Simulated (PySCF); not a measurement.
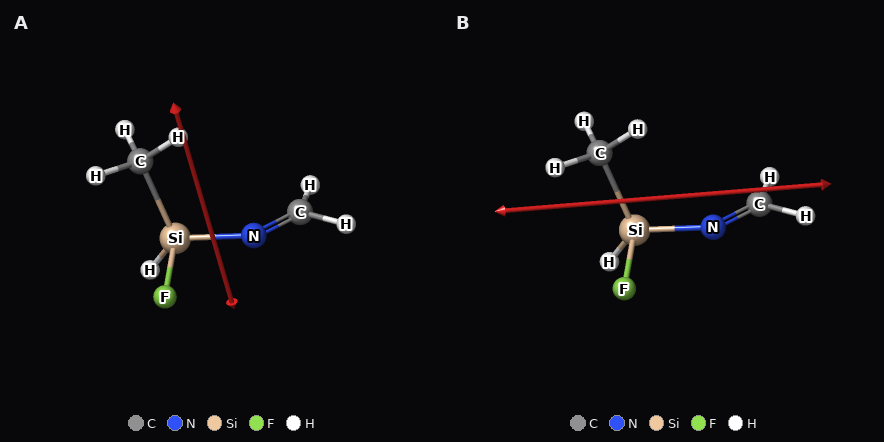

The double arrows show the directions of two transition dipoles from the ground state (lengths mean nothing). Geometry: a distorted geometry made from a computed GFN2-xTB structure, not a minimum. Properties computed with TDDFT ωB97X-D/def2-SVPD, vertical, gas phase, core orbitals frozen in the response (PySCF 2.14.0).

> One belongs to singlet state 2 and one to singlet state 4. Which is which?

A: state 4, 7.11 eV (174 nm), oscillator strength 0.020, mainly HOMO−1 → LUMO+1 (weight 0.79).
B: state 2, 5.86 eV (212 nm), oscillator strength 0.085, mainly HOMO → LUMO+1 (weight 0.96).

Run time: the TDDFT wB97X-D/def2-SVPD run behind this (11 atoms in its input) took 22 s (wall time) on one thread (processor not recorded).
